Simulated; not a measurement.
# 8 H2O + 1 Ag + 1 F in a periodic box: molecular dynamics, part 2 of 3

Purpose: to see how the packed molecules move, order and perhaps react. The start is relaxed first. Runs: 300 steps of 0.75 fs under a Langevin thermostat at 500 K; 400 steps of 0.5 fs under a Langevin thermostat at 500 K. The molecules were packed at random to 1.584 g/cm³.

DFT PBE, plane waves, PAW, scalar-relativistic, no spin polarisation. The steps go on from the part before.

**6. Frames and traces**

The trajectory, every 12 steps (energies from step 0); msd is the mean square displacement from the start, the centre of mass held:

| time (fs) | T (K) | potential energy change (meV/atom) | msd H (Å²) | msd F (Å²) | msd O (Å²) | msd Ag (Å²) |
| --- | --- | --- | --- | --- | --- | --- |
| 0.0 | 481 | 0.0 | 0.000 | 0.000 | 0.000 | 0.000 |
| 9.0 | 413 | 34.0 | 0.036 | 0.006 | 0.004 | 0.001 |
| 18.0 | 402 | 41.5 | 0.062 | 0.021 | 0.015 | 0.006 |
| 27.0 | 363 | 50.0 | 0.076 | 0.030 | 0.031 | 0.009 |
| 36.0 | 343 | 49.1 | 0.107 | 0.033 | 0.043 | 0.011 |
| 45.0 | 408 | 49.2 | 0.121 | 0.046 | 0.059 | 0.014 |
| 54.0 | 483 | 50.9 | 0.161 | 0.065 | 0.070 | 0.020 |
| 63.0 | 398 | 60.7 | 0.203 | 0.095 | 0.083 | 0.028 |
| 72.0 | 473 | 52.5 | 0.252 | 0.120 | 0.101 | 0.041 |
| 81.0 | 431 | 56.0 | 0.298 | 0.132 | 0.117 | 0.051 |
| 90.0 | 497 | 50.7 | 0.318 | 0.143 | 0.141 | 0.061 |
| 99.0 | 497 | 58.6 | 0.322 | 0.179 | 0.170 | 0.073 |
| 108.0 | 495 | 58.6 | 0.320 | 0.227 | 0.201 | 0.085 |
| 117.0 | 541 | 51.2 | 0.371 | 0.291 | 0.223 | 0.096 |
| 126.0 | 438 | 59.4 | 0.437 | 0.358 | 0.247 | 0.101 |
| 135.0 | 505 | 56.5 | 0.445 | 0.385 | 0.265 | 0.095 |
| 144.0 | 438 | 61.1 | 0.461 | 0.393 | 0.272 | 0.085 |
| 153.0 | 490 | 60.9 | 0.495 | 0.377 | 0.271 | 0.077 |
| 162.0 | 690 | 56.1 | 0.508 | 0.366 | 0.275 | 0.075 |
| 171.0 | 669 | 63.3 | 0.487 | 0.354 | 0.289 | 0.072 |
| 180.0 | 484 | 84.6 | 0.487 | 0.310 | 0.284 | 0.071 |
| 189.0 | 632 | 65.8 | 0.490 | 0.262 | 0.275 | 0.068 |
| 198.0 | 574 | 62.3 | 0.500 | 0.246 | 0.276 | 0.070 |
| 207.0 | 516 | 69.3 | 0.521 | 0.232 | 0.291 | 0.070 |
| 216.0 | 611 | 59.9 | 0.550 | 0.198 | 0.310 | 0.073 |
| 225.0 | 573 | 57.1 | 0.602 | 0.205 | 0.333 | 0.076 |

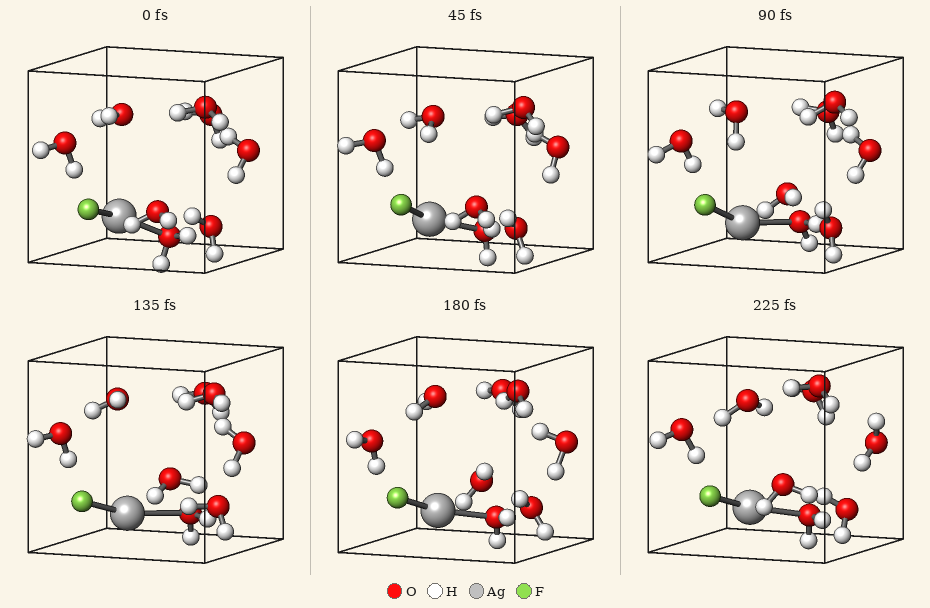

The system at six times, viewed slightly off an axis. Each atom of the cell is drawn once. Atoms are followed across the cell's faces. Sticks are the contacts of the first frame, kept unless stretched by 40 %.

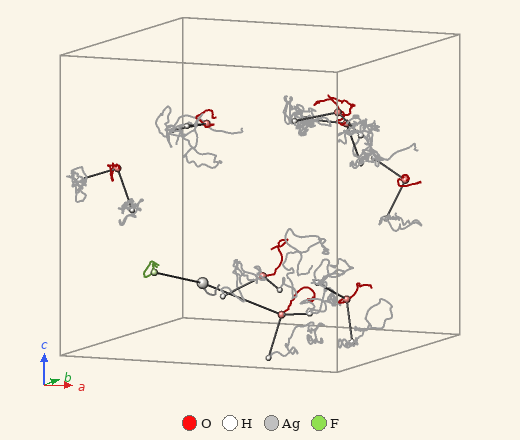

The track of every atom over the whole run, drawn from its starting place (pale balls).

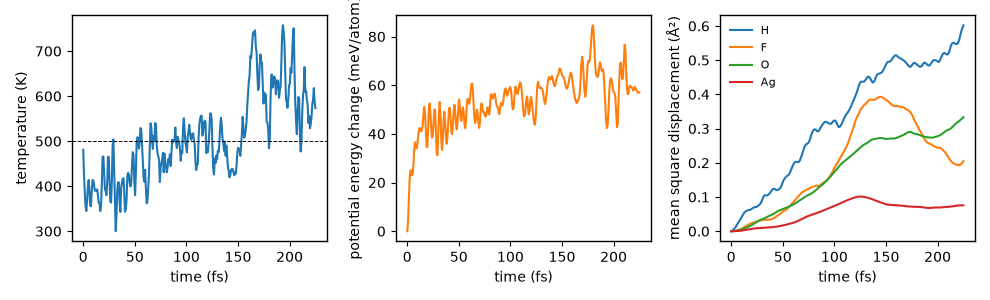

Time series of the run, each on its own scale. The dashed line is the set temperature.

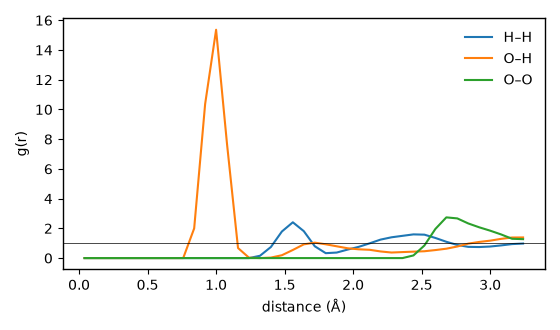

Pair distribution functions over the second half of the run, in bins of 0.08 Å, lightly smoothed, out to 3.3 Å.

First peaks of g(r) (not always the tallest), and, where a minimum follows, the mean number of second-named atoms round a first-named one up to the next minimum:

| pair | peak (Å) | height | minimum (Å) | neighbours |
| --- | --- | --- | --- | --- |
| H–H | 1.56 | 2.4 | 1.80 | 1.0 |
| O–H | 1.00 | 15.4 | 1.32 | 2.0 |
| O–O | 2.68 | 2.7 | - | - |

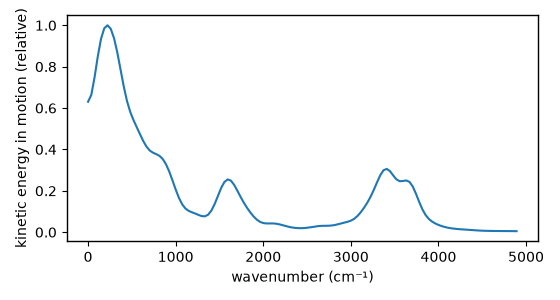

Power spectrum of the mass-weighted velocities; a run of 225 fs resolves no finer than about 300 cm⁻¹.

Maxima of the velocity power spectrum (cm⁻¹, relative height; resolution about 300 cm⁻¹): 220 (100), 1590 (26), 3410 (31), 3630 (25).

**7. Frames from the trajectory**

Positions (Å) and forces (eV/Å):

```xyz
26
Lattice="6.573 0.000 0.000 0.000 6.573 0.000 0.000 0.000 6.573" Properties=species:S:1:pos:R:3:forces:R:3 pbc="T T T" time_fs=56.2 T=524 dE=1.1004
O     6.057    4.482    3.578   -0.419   -0.358   -0.881
H     5.123    4.447    3.845   -0.305    0.199    0.686
H     5.967    4.090    2.678    0.428   -0.114   -0.058
O     1.808    3.287    4.554   -0.318    0.870    0.960
H     0.886    3.392    4.213    0.544   -0.282    0.001
H     2.313    2.687    4.012   -0.028   -0.601   -0.621
O     3.150    4.812    7.157    0.499   -0.534    2.464
H     4.073    4.428    7.309   -1.009   -0.267   -0.627
H     2.989    4.911    6.236    0.175    0.313   -2.008
O     1.097    0.105    4.058    1.260    1.847    0.009
H     1.144    0.527    3.127   -0.108   -0.486    0.357
H     0.555   -0.663    4.089   -0.935   -1.464   -0.642
O     5.143    2.946    0.939    1.355    1.275   -1.462
H     5.079    2.131    1.466   -0.059   -0.579    0.078
H     5.693    2.654    0.091   -1.140    0.059    1.391
O     3.753   -0.580    4.416    2.023   -0.656    1.022
H     4.374   -0.220    3.763   -0.165    0.258   -0.226
H     2.880   -0.434    4.084   -1.911    0.431   -0.469
O     5.957    1.660    5.364   -2.011    0.015   -0.061
H     5.083    1.234    5.104    1.256    0.519    0.518
H     6.654    1.083    4.991    0.657   -0.318   -0.398
O     4.760    7.203    2.053   -0.199   -1.860    0.216
H     3.848    6.870    1.867    0.167    0.458   -0.215
H     5.303    6.389    1.879   -0.169    1.054    0.041
Ag    1.929    2.969    1.040    0.542    0.821   -0.332
F     1.595    1.135    1.808   -0.132   -0.599    0.255
26
Lattice="6.573 0.000 0.000 0.000 6.573 0.000 0.000 0.000 6.573" Properties=species:S:1:pos:R:3:forces:R:3 pbc="T T T" time_fs=112.5 T=537 dE=1.2802
O     5.797    4.663    3.460   -0.091   -0.283    0.746
H     4.855    4.690    3.814    0.908    0.378    0.018
H     5.837    4.004    2.768    0.028   -0.587   -0.845
O     1.640    3.208    4.793   -0.476    1.260    0.672
H     0.674    3.449    4.740    0.695   -0.250   -0.005
H     1.728    2.550    4.109    0.242   -0.708   -0.672
O     3.522    4.873    7.505   -0.524   -0.424    0.551
H     4.274    4.213    7.586    0.270   -0.046    0.043
H     3.516    5.109    6.575    0.042    0.479   -0.975
O     0.959   -0.013    4.084    0.542   -0.321   -1.501
H     1.236    0.477    3.236   -0.169   -0.319    0.336
H     0.654   -0.910    3.720   -0.320    1.153    0.785
O     5.452    3.126    1.175   -0.028   -0.933   -0.387
H     5.212    2.271    1.641    0.098    0.470   -0.264
H     5.735    2.789    0.264   -0.020   -0.091    0.551
O     3.920   -0.657    4.612   -2.208   -0.967    0.379
H     4.329   -0.066    3.917   -0.852   -0.346   -0.270
H     2.955   -0.879    4.320    1.942    1.040    0.531
O     5.999    1.785    5.444    1.307   -1.464   -1.016
H     5.174    1.374    5.153   -0.430    0.027    0.140
H     6.701    1.094    5.009   -1.351    1.246    1.045
O     4.736    7.155    2.521    1.646   -0.202   -1.852
H     4.448    6.629    1.689    0.306    0.570    1.683
H     5.738    6.970    2.591   -1.590    0.190   -0.302
Ag    2.073    3.020    0.926   -0.023   -0.032    0.187
F     1.296    1.174    1.624    0.055    0.160    0.419
26
Lattice="6.573 0.000 0.000 0.000 6.573 0.000 0.000 0.000 6.573" Properties=species:S:1:pos:R:3:forces:R:3 pbc="T T T" time_fs=168.8 T=648 dE=1.7825
O     6.195    4.389    3.399   -0.407   -0.277   -1.052
H     5.415    4.283    3.987    0.140    0.017   -0.692
H     6.047    3.845    2.443   -0.292    0.225    1.865
O     1.801    3.482    4.896   -0.544   -1.814   -0.817
H     0.944    3.897    4.649    0.171    0.141   -0.081
H     1.632    2.589    4.441    0.685    1.306    0.908
O     3.650    4.677    7.248   -2.014    1.716   -0.620
H     4.430    4.180    7.252    2.558   -2.036    0.683
H     3.707    5.036    6.310   -0.852    0.418    0.014
O     0.954    0.182    3.768   -0.892   -2.312    1.545
H     1.149    0.540    2.904    0.543    0.916   -1.742
H     0.516   -0.734    3.576    0.628    1.329    0.426
O     5.678    2.885    1.335   -2.709    1.368    1.519
H     5.273    2.020    1.665    0.763    0.594    0.171
H     6.473    2.648    0.912    1.919   -1.121   -1.379
O     3.458   -0.721    4.891   -1.205   -0.694    0.880
H     3.985   -0.344    4.198    0.422    0.806   -0.902
H     2.501   -0.681    4.594    1.005    0.266   -0.005
O     5.828    1.647    5.561    0.815    0.116   -2.573
H     5.281    2.132    4.905   -0.594   -0.009    0.833
H     6.481    1.377    4.821   -0.307   -0.633    1.550
O     4.916    7.227    2.591   -0.122   -1.658   -0.954
H     4.555    6.841    1.752   -0.477    0.274    0.462
H     5.548    6.477    2.778   -0.091    0.978    0.198
Ag    2.121    3.109    1.005    1.197    0.868   -0.367
F     1.359    1.362    1.545   -0.341   -0.788    0.131
26
Lattice="6.573 0.000 0.000 0.000 6.573 0.000 0.000 0.000 6.573" Properties=species:S:1:pos:R:3:forces:R:3 pbc="T T T" time_fs=225.0 T=573 dE=1.4838
O     6.289    4.521    3.413    0.115    0.624    0.511
H     6.503    4.044    4.206    0.169   -0.391    1.138
H     6.082    3.812    2.801    0.139   -0.156   -0.960
O     2.292    2.737    4.857   -2.289    0.040   -1.575
H     2.522    3.629    4.521    0.100   -0.149    0.108
H     1.470    2.488    4.254    2.284    0.455    1.633
O     3.705    4.742    7.321   -0.214   -0.177   -0.978
H     4.483    4.074    7.281   -0.419    1.107   -0.246
H     3.495    5.138    6.392    0.708   -0.516    0.632
O     0.925    0.306    4.088    0.429    1.467   -1.375
H     1.253    0.784    3.164   -0.612   -1.089    1.271
H     0.378   -0.450    3.791    0.032   -0.206   -0.273
O     5.819    3.116    1.270    1.768    1.637   -2.019
H     5.143    2.704    1.731   -2.528   -2.079    1.827
H     5.911    2.532    0.466   -0.079   -0.304   -0.177
O     3.321   -0.608    4.843   -0.570   -0.343    1.615
H     3.761   -0.552    3.978    0.020    0.337   -0.386
H     2.370   -0.252    4.831    0.890   -0.023   -0.962
O     5.404    1.734    5.658   -0.006   -2.616   -1.106
H     4.686    1.011    5.640    0.463    1.456    0.204
H     6.079    1.181    5.127   -0.169    1.065    0.584
O     4.779    6.678    2.440   -0.544   -0.449   -1.449
H     4.335    6.084    1.724    0.772    0.904    1.203
H     5.706    6.778    2.131   -0.484   -0.163    0.193
Ag    2.191    3.167    1.133    0.316   -0.139    0.051
F     1.535    1.302    1.714   -0.291   -0.293    0.538
```

On run 1: Against a set 500 K the second half averages 568 K with a spread of 86 K (in equilibrium 26 atoms would scatter by about 80 K, over a far longer run). Over the second half H atoms stand 0.7 Å (root mean square) from where they began, and the farthest move is 1.5 Å.

**8. Run 2**

400 steps of 0.5 fs under a Langevin thermostat at 500 K, starting from the last frame of an earlier run, with new velocities.

File input.yaml:

```yaml
crystal:
  lattice:
    - [6.573138, 0.0, 0.0]
    - [0.0, 6.573138, 0.0]
    - [0.0, 0.0, 6.573138]
  atoms:
    - { symbol: O, position: [0.95680743, 0.68788247, 0.51921382] }
    - { symbol: H, position: [0.98927295, 0.61524227, 0.63992103] }
    - { symbol: H, position: [0.92530439, 0.57997657, 0.42616937] }
    - { symbol: O, position: [0.348766, 0.41641224, 0.73890079] }
    - { symbol: H, position: [0.38370909, 0.55215902, 0.68783002] }
    - { symbol: H, position: [0.22363417, 0.37847439, 0.64711876] }
    - { symbol: O, position: [0.56367068, 0.72142495, 1.1137311] }
    - { symbol: H, position: [0.681959, 0.61986326, 1.10762809] }
    - { symbol: H, position: [0.53171008, 0.78172491, 0.97246262] }
    - { symbol: O, position: [0.14068752, 0.04650089, 0.62190557] }
    - { symbol: H, position: [0.19057057, 0.11926543, 0.4814025] }
    - { symbol: H, position: [0.05746522, -0.06839385, 0.57669228] }
    - { symbol: O, position: [0.88521168, 0.47409036, 0.19322073] }
    - { symbol: H, position: [0.78238186, 0.41130489, 0.26337349] }
    - { symbol: H, position: [0.89921334, 0.38515668, 0.07084918] }
    - { symbol: O, position: [0.50522683, -0.09255974, 0.73670596] }
    - { symbol: H, position: [0.57215498, -0.0839625, 0.60517723] }
    - { symbol: H, position: [0.3605473, -0.03836284, 0.73502013] }
    - { symbol: O, position: [0.82206728, 0.26379696, 0.86073531] }
    - { symbol: H, position: [0.71283956, 0.1537539, 0.85801286] }
    - { symbol: H, position: [0.92487177, 0.17973722, 0.77993848] }
    - { symbol: O, position: [0.7269907, 1.01602002, 0.3711564] }
    - { symbol: H, position: [0.6594516, 0.92563081, 0.26221125] }
    - { symbol: H, position: [0.86803424, 1.03113861, 0.32422537] }
    - { symbol: Ag, position: [0.33331001, 0.48186541, 0.17243206] }
    - { symbol: F, position: [0.23349598, 0.19807188, 0.26082242] }
basis:
  ecutwfc: 420.0
kpoints:
  mp_grid: { grid: [1, 1, 1] }
hamiltonian:
  xc: pbe
scf:
  occupations: { method: fermi_dirac, width: 0.05 }
  lower_state_search: "off"
md:
  timestep: 0.5
  n_steps: 400
  ensemble: nvt_langevin
  temperature: 500.0
  initial_velocities: maxwell_boltzmann
  seed: 864870
  friction: 0.01
```

Started as:

```bash
dft run input.yaml --threads 1 --pin off --max-ram 3072MiB --backend cpu --events-out ev --progress --plain --runs-dir out
```

Standard output, cut to the lines that bear on the results:

```text
Warning: md: disabling space-group detection — thermal motion breaks the input geometry's symmetry, so no spatial operation reduces the k-mesh or symmetrises the density; time reversal is kept, so that k and −k are solved as one point where they differ and the mesh holds both, and exact [...]
Warning: RAYON_NUM_THREADS=1 ignored (pool sized by the plan → 1); use --threads N
[...]
Pseudopotentials: kind: paw
Pseudopotential: O, paw, valence charge 6, recommended cutoff 420 eV (normal), O.paw
Pseudopotential: H, paw, valence charge 1, recommended cutoff 420 eV (normal), H.paw
[...]
md step     3: t =     1.50 fs  T =   454.1 K  F+E_penalty+E_count = -13193.42652356 eV  E_kin = 1.526074 eV  (8 SCF iters)
[...]
md step     6: t =     3.00 fs  T =   461.4 K  F+E_penalty+E_count = -13193.50539668 eV  E_kin = 1.550683 eV  (6 SCF iters)
[...]
md step     9: t =     4.50 fs  T =   478.4 K  F+E_penalty+E_count = -13193.61103006 eV  E_kin = 1.607780 eV  (6 SCF iters)
[...]
md step    12: t =     6.00 fs  T =   440.2 K  F+E_penalty+E_count = -13193.47795912 eV  E_kin = 1.479300 eV  (6 SCF iters)
md step    13: t =     6.50 fs  T =   412.0 K  F+E_penalty+E_count = -13193.42785549 eV  E_kin = 1.384584 eV  (6 SCF iters)
```

**9. More of the same log: dynamics from the last frame of the run before**

Output, continued, cut to the lines that bear on the results:

```text
md step    14: t =     7.00 fs  T =   390.3 K  F+E_penalty+E_count = -13193.39773470 eV  E_kin = 1.311859 eV  (6 SCF iters)
[...]
md step    30: t =    15.00 fs  T =   484.9 K  F+E_penalty+E_count = -13193.68890121 eV  E_kin = 1.629594 eV  (8 SCF iters)
[...]
md step    46: t =    23.00 fs  T =   419.3 K  F+E_penalty+E_count = -13193.67587177 eV  E_kin = 1.409302 eV  (7 SCF iters)
[...]
  atom   3  H     -0.39127611    -0.33838000    -1.30623527
  atom   4  O     -1.25011624    -0.63243041    -0.67272946
  atom   5  H     -0.18441724    -0.23252207     0.12790660
  atom   6  H      1.25508147     0.75571237     0.18918848
  atom   7  O     -0.55523747     0.97694561    -2.16044253
  atom   8  H     -0.64517593     1.01119443    -0.15136206
[...]
--- MD trajectory: 400 steps, t = 0.0 → 200.0 fs ---
  final state: T = 562.0 K   F+E_penalty+E_count = -13193.43777846 eV   E_kin = 1.888648 eV
```

Wall time 11 min (1 thread of Arm Neoverse V1, shared host); peak memory 0.42 GiB.

**10. The trajectory**

One step in 21; energies are changes from step 0; msd is the mean square displacement from the start, the centre of mass held:

| time (fs) | T (K) | potential energy change (meV/atom) | msd H (Å²) | msd O (Å²) | msd F (Å²) | msd Ag (Å²) |
| --- | --- | --- | --- | --- | --- | --- |
| 0.0 | 481 | 0.0 | 0.000 | 0.000 | 0.000 | 0.000 |
| 10.5 | 474 | -8.1 | 0.043 | 0.007 | 0.006 | 0.001 |
| 21.0 | 456 | -10.8 | 0.120 | 0.028 | 0.022 | 0.001 |
| 31.5 | 343 | 2.5 | 0.198 | 0.057 | 0.036 | 0.001 |
| 42.0 | 459 | -3.6 | 0.196 | 0.083 | 0.034 | 0.001 |
| 52.5 | 568 | -19.2 | 0.186 | 0.111 | 0.038 | 0.001 |
| 63.0 | 506 | -17.7 | 0.197 | 0.147 | 0.037 | 0.004 |
| 73.5 | 461 | -10.2 | 0.244 | 0.183 | 0.032 | 0.009 |
| 84.0 | 390 | -5.8 | 0.296 | 0.209 | 0.028 | 0.015 |
| 94.5 | 483 | -15.2 | 0.356 | 0.233 | 0.020 | 0.021 |
| 105.0 | 359 | 0.9 | 0.399 | 0.252 | 0.031 | 0.020 |
| 115.5 | 494 | -18.5 | 0.388 | 0.268 | 0.061 | 0.019 |
| 126.0 | 476 | -9.1 | 0.392 | 0.271 | 0.091 | 0.018 |
| 136.5 | 403 | -1.7 | 0.451 | 0.261 | 0.120 | 0.018 |
| 147.0 | 463 | -4.0 | 0.454 | 0.253 | 0.147 | 0.018 |
| 157.5 | 412 | -1.6 | 0.492 | 0.244 | 0.155 | 0.020 |
| 168.0 | 473 | -7.8 | 0.424 | 0.254 | 0.154 | 0.024 |
| 178.5 | 443 | 0.8 | 0.376 | 0.273 | 0.146 | 0.032 |
| 189.0 | 550 | -5.9 | 0.333 | 0.293 | 0.139 | 0.036 |
| 199.5 | 563 | -1.1 | 0.360 | 0.307 | 0.158 | 0.039 |
| 200.0 | 562 | 0.8 | 0.359 | 0.308 | 0.160 | 0.039 |

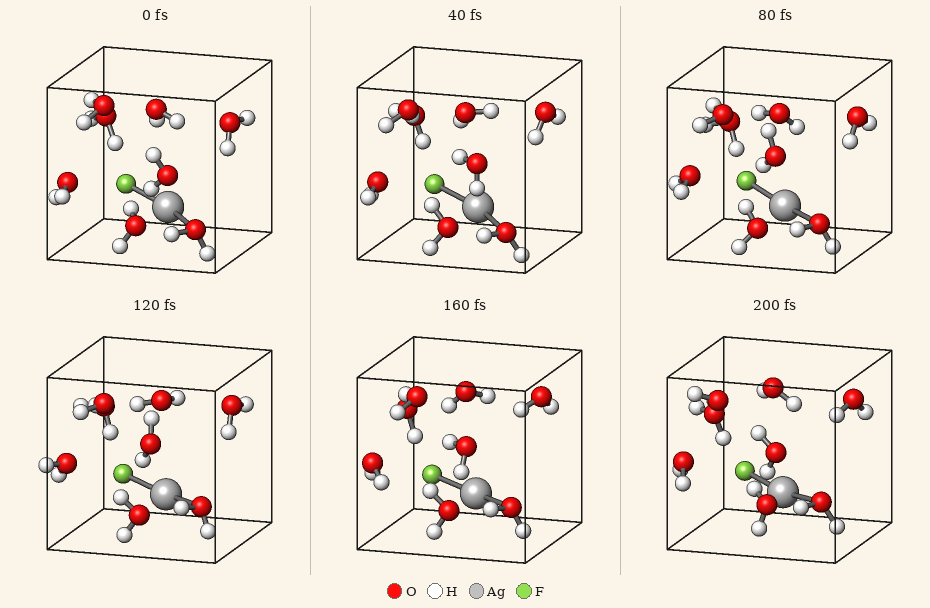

The system at six times, viewed slightly off an axis. Each atom of the cell is drawn once. Atoms are followed across the cell's faces. Sticks are the contacts of the first frame, kept unless stretched by 40 %.

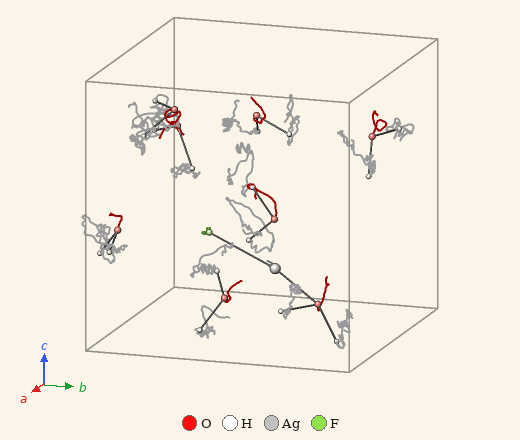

The track of every atom over the whole run, drawn from its starting place (pale balls).

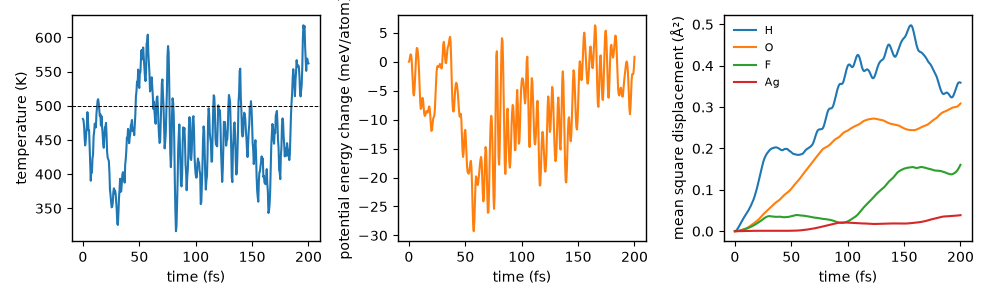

Time series of the run, each on its own scale. The dashed line is the set temperature.

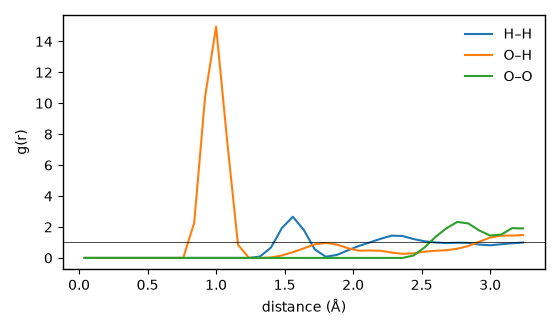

Pair distribution functions over the second half of the run, in bins of 0.08 Å, lightly smoothed, out to 3.3 Å.

First peaks of g(r) (not always the tallest), and, where a minimum follows, the mean number of second-named atoms round a first-named one up to the next minimum:

| pair | peak (Å) | height | minimum (Å) | neighbours |
| --- | --- | --- | --- | --- |
| H–H | 1.56 | 2.7 | 1.80 | 1.0 |
| O–H | 1.00 | 15.0 | 1.24 | 2.0 |
| O–O | 2.76 | 2.3 | - | - |

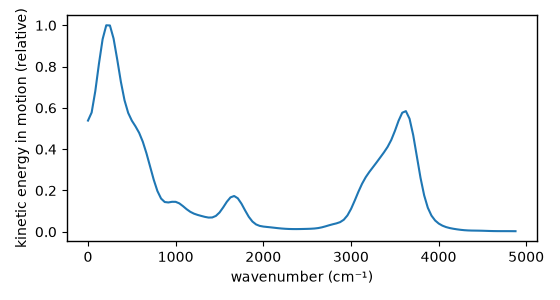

Power spectrum of the mass-weighted velocities; a run of 200 fs resolves no finer than about 330 cm⁻¹.

Maxima of the velocity power spectrum (cm⁻¹, relative height; resolution about 330 cm⁻¹): 210 (100), 3630 (58).

(Continued in part 3 of 3.)
